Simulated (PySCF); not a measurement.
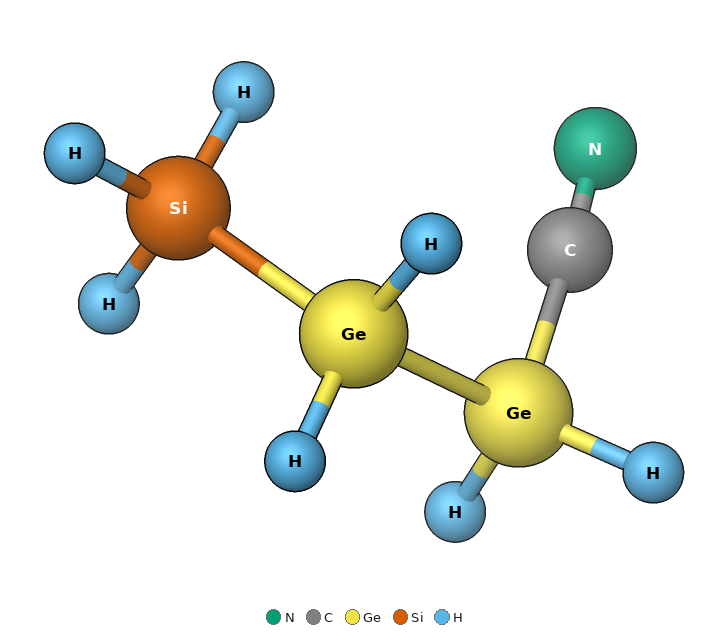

Every bond is drawn as one stick, whatever its order.

Computed geometry: PBE0-D3(BJ)/def2-SVP optimisation. No frequency run is at hand to confirm it as a minimum.

Describe the molecule.

It has 12 atoms: 1 carbon, 7 hydrogen, 2 germanium, 1 nitrogen and 1 silicon (CH7Ge2NSi). SMILES: `N#[C][GeH2][GeH2][SiH3]`. Among its groups: nitrile, Si–H bond. This geometry has C1 symmetry. Coordination: 1 C linear; 2 Ge tetrahedral; 1 Si tetrahedral.

Time and hardware: a run of the PBE0-D3(BJ)/def2-SVP geometry optimisation behind this (12 atoms in its input) took 93 s on one thread of Arm Neoverse V1, with a peak memory of 0.63 GiB. The host was shared, so the time is rough.
